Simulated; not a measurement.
# Ga2Se2 bilayer (AB) in a perpendicular field, part 3 of 3

What dipole does a perpendicular field induce in the Ga2Se2 bilayer (AB), and does the gap follow? A positive field points along +c.

Plane-wave DFT, PBE-D3(BJ), built-in PAW.

So far, gap on the k-mesh (eV): step 3 (atoms held, field 0, start network) 1.50; step 4 (field 0.1 V/Å) 1.49; step 5 (field -0.1 V/Å) 1.49; step 6 (field 0.2 V/Å) 1.47.

## 7. Single point, field 0.3 V/Å

Input file input.yaml:

```yaml
crystal:
  lattice:
    - [3.7709547562, 0.0, 0.0]
    - [-1.8854773781, 3.2657426154, 0.0]
    - [0.0, 0.0, 30.7581273445]
  atoms:
    - { symbol: Se, position: [0.3333333333, 0.6666666667, 0.29260559] }
    - { symbol: Ga, position: [0.0, 0.0, 0.3309925961] }
    - { symbol: Ga, position: [0.0, 0.0, 0.4104808846] }
    - { symbol: Se, position: [0.3333333333, 0.6666666667, 0.4487504587] }
    - { symbol: Se, position: [0.6666666667, 0.3333333333, 0.5512155871] }
    - { symbol: Ga, position: [0.3333333333, 0.6666666667, 0.5895236215] }
    - { symbol: Ga, position: [0.3333333333, 0.6666666667, 0.6690083196] }
    - { symbol: Se, position: [0.6666666667, 0.3333333333, 0.70739441] }
kpoints:
  mp_grid: { grid: [12, 12, 1] }
  band_path:
    path: [[0, 0, 0], [0.5, 0, 0], [0.33333333, 0.33333333, 0], [0, 0, 0]]
    npoints: 16
hamiltonian:
  xc: pbe
  dispersion: d3bj
scf:
  occupations: { method: fermi_dirac, width: 0.02585 }
  convergence: { dr2_threshold: 1.0e-10 }
efield:
  axis: 3
  dipole_correction: true
  ramp_position: 0.9619
  ramp_width: 0.0762
  amplitude: 0.3
output:
  write_potential: true
  write_density: true
  volumetric_format: npy
```

Started as:

```sh
$ dft run input.yaml --threads 4 --pin off --max-ram 8192MiB --backend cpu --events-out ev --progress --plain --runs-dir out
```

Numbers of over 12 decimals in the logs are rounded to 6 here.

Output:

```text
[...]
Crystal: 8 atoms, lattice volume = 378.785 Å³
Basis set: ecut = 420 eV, 7375 PW (Γ)
Bands: 70, of which v1, the nominal top of the filled ones, is band 58 counted from 1 (57 counted from 0)
Symmetry: 6 space group operations
[...]
k-points: 19 of 144 (time reversal used)
[...]
k-point 0: bands = [... 54 lower, 0.1679, 0.3450, 0.3450, 0.9334, 2.4097, 3.0490, 3.4319, 3.7492, ... 8 higher]
  k-point 1: bands = [... 54 lower, 0.0565, 0.2390, 0.2943, 0.9897, 2.9097, 3.4283, 3.8597, 4.1843, ... 8 higher]
  k-point 2: bands = [... 54 lower, -0.2219, -0.0241, 0.3344, 0.9099, 3.4963, 3.7384, 3.9479, 4.1721, ... 8 higher]
  k-point 18: bands = [... 54 lower, -1.1372, -1.1235, -0.6753, -0.6617, 3.0143, 3.2341, 3.8116, 4.0755, ... 8 higher]
[key lines of the parts left out:]
SCF converged after 15 iterations
Free energy (F): -37015.157762 eV
Fermi energy:    1.726776 eV
Dipole field:    D = 0.133407 V/Å  (p = 0.279261 e·Å, saw-weighted, corrected)
```

The job ended after 61 s (4 threads of Intel Xeon at 2.50GHz (Skylake/Cascade Lake), shared host; peak memory 1.3 GiB; 3.7 min of CPU time).

The dipole is 0.279 e·Å, 0.278 e·Å from its value without field, and the gap 1.420 eV.

## 8. Response, atoms held

This step: plane-wave DFT, PBE-D3(BJ), built-in PAW; response to a field along the normal, atoms held.

The dipoles give the slope, and the difference of two potentials shows where the field is screened.

Numbers from this step:

| Quantity | Value |
| --- | --- |
| equivalent conductor thickness p/(ε₀AE) | 13.59 Å |
| distance between the outer atoms | 12.76 Å |

Dipole of the cell against applied field:

| applied field (V/Å) | dipole of the cell (e·Å) |
| --- | --- |
| -0.100 | -0.0908 |
| 0.000 | 0.00169 |
| 0.100 | 0.0942 |
| 0.200 | 0.187 |
| 0.300 | 0.279 |

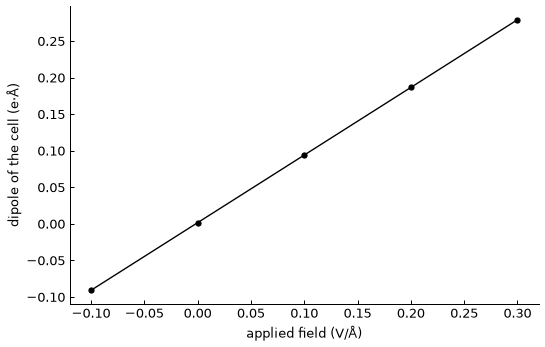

Dipole of the cell, plotted against applied field.

Local field over the applied field, running mean. From the potentials at -0.1 and 0.1 V/Å; running mean over 2.8 Å. Local field over applied field against z:

| z (Å) | local field over applied field |
| --- | --- |
| 5.0 | 0.994 |
| 7.5 | 0.622 |
| 10.0 | 0.0727 |
| 12.5 | 0.0694 |
| 15.0 | 0.284 |
| 17.5 | 0.0859 |
| 20.0 | 0.0832 |
| 22.5 | 0.372 |
| 25.0 | 0.971 |

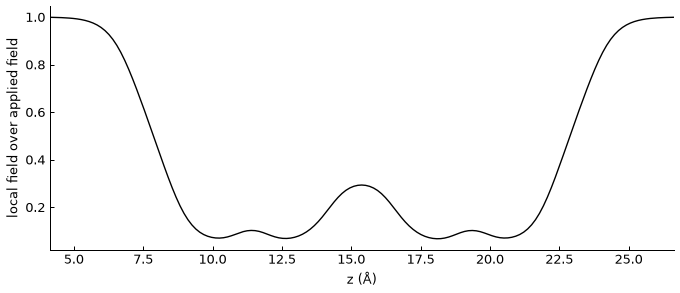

Local field over applied field, plotted against z.

The induced electron density oscillates, so the rows of the table below give means over windows of 1 Å about each position, cut where the curve ends. Its maxima inside the range that stand out by 2 % of the span (Å: e/Å³ per V/Å): 8.0: 0.00353, 11.0: 6.6e-4, 12.5: 0.00125, 16.1: 0.00237, 18.9: 6.2e-4, 20.5: 0.00136. Its minima: 10.3: -0.00135, 11.8: -6.3e-4, 14.7: -0.00237, 18.2: -0.00126, 19.8: -6.7e-4, 22.8: -0.00353.

Electrons, planar mean, per unit field. The induced electron density by z; means over each step:

| z (Å) | induced electron density (e/Å³ per V/Å) |
| --- | --- |
| 5 | 2.7e-5 |
| 6 | 2.1e-4 |
| 7 | 0.00132 |
| 8 | 0.00299 |
| 9 | 9.4e-4 |
| 10 | -6.9e-4 |
| 11 | 2.5e-4 |
| 12 | -4.9e-5 |
| 13 | 4.2e-4 |
| 14 | -0.00114 |
| 15 | -0.00138 |
| 16 | 0.00184 |
| 17 | 7.6e-4 |
| 18 | -6.9e-4 |
| 19 | 2.4e-4 |
| 20 | 8.6e-6 |
| 21 | 3.3e-4 |
| 22 | -0.00140 |
| 23 | -0.00295 |
| 24 | -8.8e-4 |
| 25 | -1.3e-4 |
| 26 | -1.6e-5 |

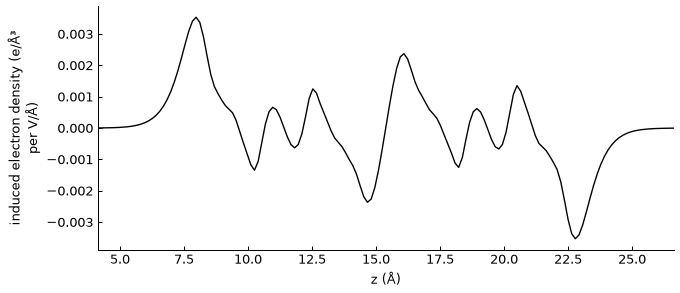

Induced electron density, plotted against z.

The smaller of the gaps on the path and on the k-mesh, counted as 0 under 0.03 eV. Gap against applied field:

| applied field (V/Å) | gap (eV) |
| --- | --- |
| -0.100 | 1.49 |
| 0.000 | 1.50 |
| 0.100 | 1.49 |
| 0.200 | 1.47 |
| 0.300 | 1.42 |

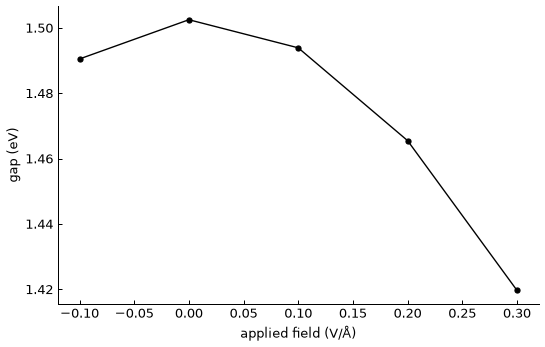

Gap, plotted against applied field.

By hand: between -0.1 and 0.1 V/Å the dipole changes by 0.1849 e·Å, a slope of 0.9247 e·Å²/V. A perfect conductor of thickness t has p = ε₀AEt, so t = 180.95 × 0.9247 / 12.315 = 13.59 Å (e/ε₀ = 180.95 V·Å, A in Å²).

The induced dipole is that of a conductor 13.59 Å thick.

## 9. Summary of results

| Quantity | Value |
| --- | --- |
| gap without field | 1.50 eV |
| ionisation energy, upper face | 5.44 eV |
| electron affinity, upper face | 3.93 eV |
| step between the vacuum levels | -0.0248 eV |
| equivalent conductor thickness, atoms held | 13.6 Å |

**Reading.** The induced dipole equals that of a perfect conductor 13.59 Å thick, while the outer atoms lie 12.76 Å apart; an out-of-plane ε follows only once a thickness t is chosen, by 1 − 1/ε = 13.59 Å / t. The two faces differ: the vacuum level above lies 0.02 eV lower than the one below. The gap goes from 1.50 eV to 1.42 eV at 0.3 V/Å. Semilocal functionals give gaps that are too small, and excitons are not included. Spin-orbit coupling is left out.

[Logs are printed without paths, hosts, clocks, repeated set-up lines and the standing remarks that a program may print on its own settings, such as how far it seeks lower states.]

[Hosts, paths, dates, database ids (printed as entryN), source tags and the programs' standing remarks are cut or masked in the printed files.]

[Maps of the electrostatic potential energy from the program leave out the sawtooth potential of an applied field or a dipole correction, so their vacuum need not be flat; planar profiles and work functions include it.]
